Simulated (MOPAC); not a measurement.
**CH2F3Si (SMILES [CH2][Si](F)(F)F), step by step**

Aim: a geometry optimisation (doublet CH2F3Si, PM7), then vibrational wavenumbers (doublet CH2F3Si, PM7), then the charge distribution (doublet CH2F3Si, PM7), then a single-point energy (singlet CH2F3Si−, PM7), then a structure relaxation (singlet CH2F3Si−, PM7) of CH2F3Si. 

The calculation is run with MOPAC 23.2.5.

5 further runs of the same task are left out: 1 that didn't finish, 4 set aside as unsound or not needed.

## 1. The system as given

CH2F3Si has 7 atoms, charge 0, and is taken as a doublet. As SMILES, `[CH2][Si](F)(F)F`. All atoms were displaced at random from a relaxed shape. The run starts from this shape.

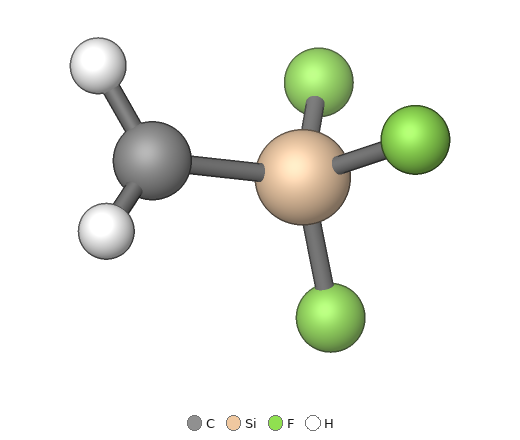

The structure, seen from a chosen angle (carbon grey, silicon light orange, fluorine green, hydrogen white).

## 2. A structure relaxation at PM7 (run 1)

input.mop

```
PM7 CYCLES=300 GNORM=0.1 UHF AUX(PRECISION=6) T=10M THREADS=1


C -0.688418 1 0.414022 1 0.747770 1
Si 0.416665 1 -0.210426 1 -0.501222 1
F 0.037383 1 0.247869 1 -1.987458 1
F 0.462290 1 -1.797784 1 -0.491085 1
F 1.946007 1 0.236537 1 -0.247743 1
H -1.700536 1 0.597981 1 0.614157 1
H -0.367979 1 0.578859 1 1.841409 1
```

Started as:

```console
$ mopac input.mop
```

input.out:

```text
MOPAC v23.2.5
PM7 CALCULATION RESULTS
[...]
 *  GNORM      - EXIT WHEN GRADIENT NORM DROPS BELOW 0.100
[...]
           Empirical Formula: C H2 Si F3  =     7 atoms
      MOLECULAR POINT GROUP   :   C1
[...]
 CYCLE:     1 TIME:   0.000 TIME LEFT: 10.00M  GRAD.:    92.477 HEAT: -252.8113
[...]
 CYCLE:    18 TIME:   0.000 TIME LEFT: 10.00M  GRAD.:     0.076 HEAT: -256.6881
[...]
     SCF FIELD WAS ACHIEVED
[...]
          FINAL HEAT OF FORMATION =       -256.68806 KCAL/MOL =   -1073.98283 KJ/MOL
          COSMO AREA              =        106.22 SQUARE ANGSTROMS
          COSMO VOLUME            =         93.03 CUBIC ANGSTROMS
          GRADIENT NORM           =          0.07582          =       0.02866 PER ATOM
          IONIZATION POTENTIAL    =         10.923003 EV
          ALPHA SOMO LUMO (EV)    =        -10.923 -0.201
          BETA  SOMO LUMO (EV)    =        -13.462 -1.436
          NO. OF ALPHA ELECTRONS  =         16
          NO. OF BETA  ELECTRONS  =         15
          MOLECULAR WEIGHT        =         99.1075         POINT GROUP:  Cs
[...]
 DIPOLE           X         Y         Z       TOTAL
 POINT-CHG.    -2.212     1.261     2.476     3.551
 HYBRID         0.626    -0.357    -0.699     1.004
 SUM           -1.586     0.904     1.777     2.548
[...]
                    (S**2)  =    0.753565
[...]
 * JOB ENDED NORMALLY *
[...]
```

Run time: 0.1 s. Hardware: 1 thread of Arm Neoverse V1, shared host.

Steps, from the record of the run:

| step | energy from the first frame kept (eV) | largest force (eV/Å) |
| --- | --- | --- |
| 0 | 0.0000 | 2.0409 |
| 1 | -0.1123 | 1.8769 |
| 2 | -0.1460 | 1.0041 |
| 3 | -0.1622 | 0.3085 |
| 4 | -0.1644 | 0.2155 |
| 5 | -0.1663 | 0.1109 |
| 6 | -0.1673 | 0.0480 |
| 7 | -0.1676 | 0.0332 |
| 8 | -0.1678 | 0.0287 |
| 9 | -0.1678 | 0.0638 |
| 10 | -0.1679 | 0.0203 |
| 11 | -0.1680 | 0.0220 |
| 12 | -0.1681 | 0.0227 |
| 13 | -0.1681 | 0.0128 |
| 14 | -0.1681 | 0.0088 |
| 15 | -0.1681 | 0.0101 |
| 16 | -0.1681 | 0.0098 |
| 17 | -0.1681 | 0.0024 |

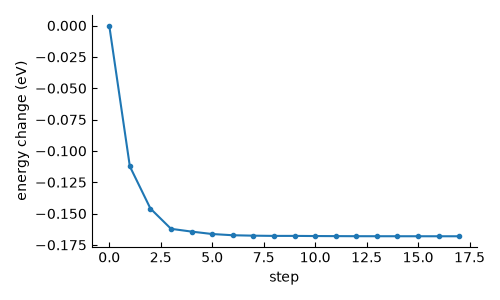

Energy along the run.

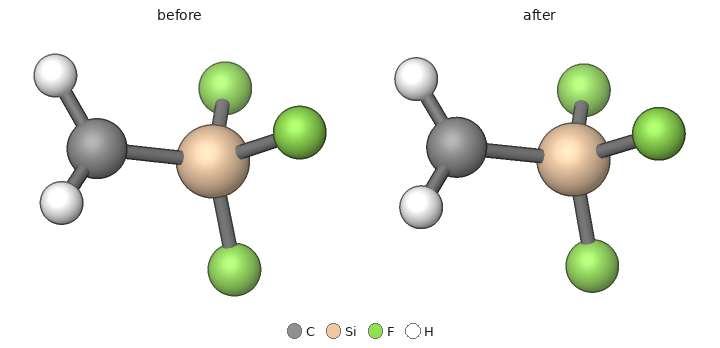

Before and after, at one scale.

After the run. Bond lengths: C1–Si2 1.794 Å, Si2–F3 1.562 Å, Si2–F4 1.562 Å, Si2–F5 1.562 Å, C1–H6 1.084 Å, C1–H7 1.084 Å. Angles: C1–Si2–F3 112.2°, C1–Si2–F4 111.3°, C1–Si2–F5 112.2°, F3–Si2–F4 106.9°, F3–Si2–F5 107.0°, F4–Si2–F5 106.9°, Si2–C1–H6 122.8°, Si2–C1–H7 122.7°, H6–C1–H7 114.4°.

## 3. Vibrational wavenumbers at PM7 (run 2)

mol.mop

```
doublet force thermo(200,400,100) pm7 threads=1 aux(precision=6)
CH2F3Si

C -0.676545 1 0.409106 1 0.754373 1
Si 0.441506 1 -0.222810 1 -0.497574 1
F 0.040606 1 0.238130 1 -1.935256 1
F 0.455539 1 -1.784994 1 -0.510087 1
F 1.914197 1 0.242102 1 -0.262150 1
H -1.720464 1 0.624372 1 0.555694 1
H -0.366740 1 0.597410 1 1.776226 1
```

Started as:

```console
$ mopac mol.mop
```

mol.out:

```text
MOPAC v23.2.5
PM7 CALCULATION RESULTS
[...]
           Empirical Formula: C H2 Si F3  =     7 atoms
      MOLECULAR POINT GROUP   :   Cs
[...]
 DIPOLE           X         Y         Z       TOTAL
 POINT-CHG.    -3.551     0.005     0.009     3.551
 HYBRID         1.004    -0.002    -0.003     1.004
 SUM           -2.548     0.003     0.006     2.548
          GRADIENT NORM =   0.09181
[...]
          ZERO POINT ENERGY      18.845 KCAL/MOL
[...]
 FREQUENCY           122.77         C 1 -- H 7         +49.9% (287.4%)      0.0%
[...]
 FREQUENCY           207.97         C 1 -- Si2         +47.2% (100.8%)      0.0%
[...]
 FREQUENCY           966.15         Si2 -- F 3         +33.6% ( 76.8%)     86.3%
[...]
 FREQUENCY          1291.32         C 1 -- H 7         +47.8% ( 60.2%)      1.9%
[...]
 FREQUENCY          2669.89         C 1 -- H 7         +49.5% ( 72.5%)     98.0%
[...]
 FREQUENCY          2723.47         C 1 -- H 6         +49.8% ( 69.1%)     96.9%
[...]
           FORCE CONSTANT IN CARTESIAN COORDINATES (Millidynes/A)
    ATOM   CHEMICAL       X               Y               Z
   NUMBER   SYMBOL  FORCE CONSTANT  FORCE CONSTANT  FORCE CONSTANT
      1       C        5.328050        4.674110        2.363647
      2      Si        6.229962        7.740228        7.586615
      3       F        1.126200        4.924531        0.325326
      4       F        1.043232        1.403552        3.871062
      5       F        1.143310        1.550435        3.682312
      6       H        1.679396        2.297458        0.830824
      7       H        1.663038        2.332990        0.811651
[...]
 * JOB ENDED NORMALLY *
[...]
```

It took 0.14 s on 1 thread of Arm Neoverse V1, shared host.

## 4. The charge distribution at PM7 (run 3)

ch2f3si.mop

```
PM7 SPIN BONDS DENSITY PI 1SCF DOUBLET CHARGE=0 AUX(PRECISION=6) THREADS=1
properties of CH2F3Si

C     -0.676545 +1     0.409106 +1     0.754373 +1
Si     0.441506 +1    -0.222810 +1    -0.497574 +1
F      0.040606 +1     0.238130 +1    -1.935256 +1
F      0.455539 +1    -1.784994 +1    -0.510087 +1
F      1.914197 +1     0.242102 +1    -0.262150 +1
H     -1.720464 +1     0.624372 +1     0.555694 +1
H     -0.366740 +1     0.597410 +1     1.776226 +1
```

Started as:

```console
$ mopac ch2f3si.mop
```

ch2f3si.out:

```text
MOPAC v23.2.5
PM7 CALCULATION RESULTS
[...]
           Empirical Formula: C H2 Si F3  =     7 atoms
      MOLECULAR POINT GROUP   :   Cs
[...]
     SCF FIELD WAS ACHIEVED
[...]
          FINAL HEAT OF FORMATION =       -256.68807 KCAL/MOL =   -1073.98289 KJ/MOL
          COSMO AREA              =        106.22 SQUARE ANGSTROMS
          COSMO VOLUME            =         93.03 CUBIC ANGSTROMS
          IONIZATION POTENTIAL    =         10.923003 EV
          ALPHA SOMO LUMO (EV)    =        -10.923 -0.201
          BETA  SOMO LUMO (EV)    =        -13.462 -1.436
          NO. OF ALPHA ELECTRONS  =         16
          NO. OF BETA  ELECTRONS  =         15
          MOLECULAR WEIGHT        =         99.1075         POINT GROUP:  Cs
[...]
              NET ATOMIC CHARGES AND DIPOLE CONTRIBUTIONS
  ATOM NO.   TYPE          CHARGE      No. of ELECS.   s-Pop       p-Pop       d-Pop
    1          C          -0.277179        4.2772     1.11902     3.15816
    2         Si           0.705623        3.2944     0.73609     2.19137     0.36692
    3          F          -0.254127        7.2541     1.92031     5.33382
    4          F          -0.253107        7.2531     1.92056     5.33255
    5          F          -0.254142        7.2541     1.92033     5.33381
    6          H           0.166478        0.8335     0.83352
    7          H           0.166455        0.8335     0.83355
 DIPOLE           X         Y         Z       TOTAL
 POINT-CHG.    -2.212     1.261     2.476     3.552
 HYBRID         0.626    -0.357    -0.699     1.004
 SUM           -1.586     0.904     1.777     2.548
[...]
                    (S**2)  =    0.753558
[...]
 * JOB ENDED NORMALLY *
[...]
```

It took 0.04 s on 1 thread of Arm Neoverse V1, shared host.

Atomic charges (e):

| atom | program's own |
| --- | --- |
| C1 | -0.277 |
| Si2 | +0.706 |
| F3 | -0.254 |
| F4 | -0.253 |
| F5 | -0.254 |
| H6 | +0.166 |
| H7 | +0.166 |

## 5. The singlet anion: the energy at PM7 (run 4)

run.mop

```
CHARGE=-1 DISP 1SCF PM7 THREADS=1 AUX(PRECISION=6)
PM7 energy

C     -0.676545 +1     0.409106 +1     0.754373 +1
Si     0.441506 +1    -0.222810 +1    -0.497574 +1
F      0.040606 +1     0.238130 +1    -1.935256 +1
F      0.455539 +1    -1.784994 +1    -0.510087 +1
F      1.914197 +1     0.242102 +1    -0.262150 +1
H     -1.720464 +1     0.624372 +1     0.555694 +1
H     -0.366740 +1     0.597410 +1     1.776226 +1
```

Started as:

```console
$ mopac run.mop
```

run.out:

```text
MOPAC v23.2.5
PM7 CALCULATION RESULTS
[...]
           Empirical Formula: C H2 Si F3  =     7 atoms
      MOLECULAR POINT GROUP   :   Cs
[...]
     SCF FIELD WAS ACHIEVED
[...]
                              SUM =       -297.50445 KCAL/MOL = FINAL HEAT OF FORMATION
          TOTAL ENERGY            =      -1654.88622 EV
          ELECTRONIC ENERGY       =      -3844.91075 EV
          CORE-CORE REPULSION     =       2190.02453 EV
          COSMO AREA              =        106.22 SQUARE ANGSTROMS
          COSMO VOLUME            =         93.03 CUBIC ANGSTROMS
          IONIZATION POTENTIAL    =          2.384113 EV
          HOMO LUMO ENERGIES (EV) =         -2.384  5.899
          NO. OF FILLED LEVELS    =         16
          MOLECULAR WEIGHT        =         99.1075         POINT GROUP:  Cs
[...]
              NET ATOMIC CHARGES AND DIPOLE CONTRIBUTIONS
  ATOM NO.   TYPE          CHARGE      No. of ELECS.   s-Pop       p-Pop       d-Pop
    1          C          -0.741955        4.7420     1.02927     3.71268
    2         Si           0.579692        3.4203     0.71260     2.33970     0.36801
    3          F          -0.348200        7.3482     1.91731     5.43089
    4          F          -0.386123        7.3861     1.91799     5.46813
    5          F          -0.349664        7.3497     1.91735     5.43231
    6          H           0.123100        0.8769     0.87690
    7          H           0.123150        0.8769     0.87685
 DIPOLE           X         Y         Z       TOTAL
 POINT-CHG.     0.603    -0.057    -0.689     0.917
 HYBRID         1.053    -0.706    -1.173     1.727
 SUM            1.656    -0.763    -1.862     2.606
[...]
 * JOB ENDED NORMALLY *
[...]
```

Run time: 0.04 s. Hardware: 1 thread of Arm Neoverse V1, shared host.

## 6. The singlet anion: a geometry optimisation at PM7 (run 5)

ch2f3si.mop

```
PM7 EF CHARGE=-1 GNORM=0.1 CYCLES=200 THREADS=1 AUX(PRECISION=6)
CH2F3Si, PM7

C -0.676545 1 0.409106 1 0.754373 1
Si 0.441506 1 -0.222810 1 -0.497574 1
F 0.040606 1 0.238130 1 -1.935256 1
F 0.455539 1 -1.784994 1 -0.510087 1
F 1.914197 1 0.242102 1 -0.262150 1
H -1.720464 1 0.624372 1 0.555694 1
H -0.366740 1 0.597410 1 1.776226 1
```

Started as:

```console
$ mopac ch2f3si.mop
```

ch2f3si.out:

```text
MOPAC v23.2.5
PM7 CALCULATION RESULTS
[...]
 *  GNORM      - EXIT WHEN GRADIENT NORM DROPS BELOW 0.100
[...]
           Empirical Formula: C H2 Si F3  =     7 atoms
      MOLECULAR POINT GROUP   :   Cs
[...]
 CYCLE:     1 TIME:   0.008 TIME LEFT:  2.00D  GRAD.:   138.835 HEAT: -297.5044
[...]
 CYCLE:    20 TIME:   0.008 TIME LEFT:  2.00D  GRAD.:     0.081 HEAT: -308.2388
[...]
     SCF FIELD WAS ACHIEVED
[...]
          FINAL HEAT OF FORMATION =       -308.23885 KCAL/MOL =   -1289.67134 KJ/MOL
          COSMO AREA              =        106.47 SQUARE ANGSTROMS
          COSMO VOLUME            =         93.26 CUBIC ANGSTROMS
          GRADIENT NORM           =          0.08135          =       0.03075 PER ATOM
          IONIZATION POTENTIAL    =          3.292506 EV
          HOMO LUMO ENERGIES (EV) =         -3.293  5.751
          NO. OF FILLED LEVELS    =         16
          MOLECULAR WEIGHT        =         99.1075         POINT GROUP:  Cs
[...]
                             CARTESIAN COORDINATES
   1    C       -0.645680249     0.459412156     0.724431613
   2   Si        0.366977357    -0.167656269    -0.413265666
   3    F       -0.017197935     0.156815143    -1.930850589
   4    F        0.566465222    -1.756947829    -0.642616931
   5    F        1.917656428     0.157963203    -0.204630426
   6    H       -1.691929293     0.666363034     0.558433262
   7    H       -0.354058246     0.687182786     1.738341308
           Empirical Formula: C H2 Si F3  =     7 atoms
      MOLECULAR POINT GROUP   :   Cs
[...]
 DIPOLE           X         Y         Z       TOTAL
 POINT-CHG.    -0.489     0.783     0.571     1.086
 HYBRID         0.861    -0.629    -0.969     1.441
 SUM            0.371     0.154    -0.398     0.565
[...]
 * JOB ENDED NORMALLY *
[...]
```

Wall time 0.08 s (1 thread of Arm Neoverse V1, shared host).

The path in brief:

| step | energy from the first frame kept (eV) | largest force (eV/Å) |
| --- | --- | --- |
| 0 | 0.0000 | 5.2583 |
| 1 | -0.0794 | 4.4144 |
| 2 | -0.2561 | 2.8202 |
| 3 | -0.2883 | 3.1838 |
| 4 | -0.3998 | 1.2189 |
| 5 | -0.4237 | 0.7422 |
| 6 | -0.4335 | 0.6715 |
| 7 | -0.4461 | 0.3390 |
| 8 | -0.4511 | 0.1712 |
| 9 | -0.4571 | 0.2061 |
| 10 | -0.4607 | 0.1569 |
| 11 | -0.4637 | 0.0783 |
| 12 | -0.4649 | 0.0457 |
| 13 | -0.4654 | 0.0270 |
| 14 | -0.4654 | 0.0183 |
| 15 | -0.4655 | 0.0121 |
| 16 | -0.4655 | 0.0065 |
| 17 | -0.4655 | 0.0036 |
| 18 | -0.4655 | 0.0031 |
| 19 | -0.4655 | 0.0019 |

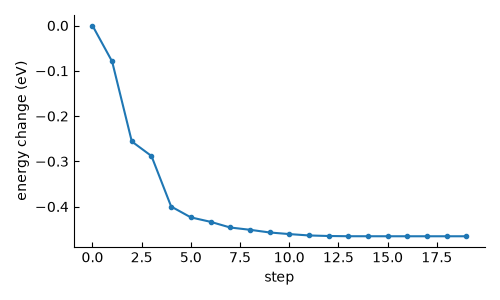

Energy along the run.

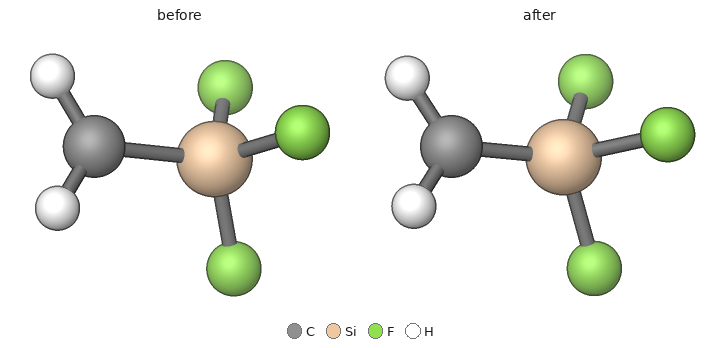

Before and after, at one scale.

After the run. Bond lengths: C1–Si2 1.647 Å, Si2–F3 1.599 Å, Si2–F4 1.618 Å, Si2–F5 1.598 Å, C1–H6 1.079 Å, C1–H7 1.079 Å. Angles: C1–Si2–F3 115.5°, C1–Si2–F4 123.2°, C1–Si2–F5 115.4°, F3–Si2–F4 95.4°, F3–Si2–F5 108.4°, F4–Si2–F5 95.7°, Si2–C1–H6 124.2°, Si2–C1–H7 124.3°, H6–C1–H7 111.5°.

## 7. What came out

```
                                                              quantity            value
                                             run 1, PM7: dipole moment           2.55 D
                                run 1, PM7: HOMO energy (over α and β)        -10.92 eV
                                run 1, PM7: LUMO energy (over α and β)         -1.44 eV
                                         run 1, PM7: heat of formation  -256.7 kcal/mol
                                                      run 1, PM7: ⟨S²⟩            0.754
                                run 2, PM7: lowest harmonic wavenumber         123 cm⁻¹
                               run 2, PM7: highest harmonic wavenumber        2723 cm⁻¹
                                         run 2, PM7: zero-point energy      78.8 kJ/mol
                                    singlet anion, run 4: total energy     -60.81595 Eh
                                     singlet anion, run 4: HOMO energy         -2.38 eV
                                     singlet anion, run 4: LUMO energy          5.90 eV
                                   singlet anion, run 4: HOMO–LUMO gap          8.28 eV
                               singlet anion, run 4: dispersion energy     -0.85 kJ/mol
                               singlet anion, run 4: heat of formation  -297.5 kcal/mol
                                     singlet anion, run 5: HOMO energy         -3.29 eV
                                     singlet anion, run 5: LUMO energy          5.75 eV
                                   singlet anion, run 5: HOMO–LUMO gap          9.04 eV
                               singlet anion, run 5: heat of formation  -308.2 kcal/mol
                     vertical electron affinity (to the singlet anion)         1.770 eV
adiabatic electron affinity (to the singlet anion, no zero-point term)         2.235 eV
```

**Reading.** At fixed nuclei the extra electron is bound by 1.77 eV (171 kJ/mol). A minimal valence basis can't be trusted even for the sign of an electron affinity. The adiabatic electron affinity (to the singlet anion, no zero-point term) is 2.24 eV (52 kcal/mol). The optimisation (run 1, PM7) took 17 steps and changed the energy by -0.168 eV. All 15 modes (run 2, PM7) are real, so the shape is a minimum at this level. The optimisation (singlet anion, run 5) took 19 steps and changed the energy by -0.465 eV.
